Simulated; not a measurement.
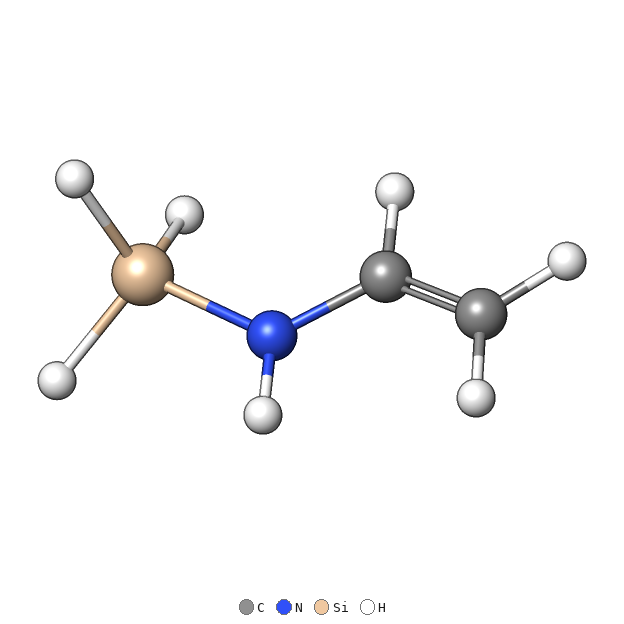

Sticks follow a distance rule. Harmonic vibrations computed with RKS PBE0-D4/def2-TZVP at a stationary point of the same level.

> How many imaginary frequencies does it have?

A minimum: no imaginary frequency, and the lowest mode lies at 69 cm⁻¹.

> How many vibrational modes are there, and where do they lie?

27 modes: 69, 97, 206, 434, 488, 679, 694, 704, 827, 835, 917, 962, 977, 1003, 1024, 1242, 1340, 1356, 1467, 1717, 2200, 2229, 2242, 3159, 3167, 3268, 3615 cm⁻¹.

Cost: the PBE0-D4/def2-TZVP vibrational analysis behind this took 86 s (wall time) on one NVIDIA H100 GPU, with 2 threads of AMD EPYC 7R13. Shared host and GPU; development build.
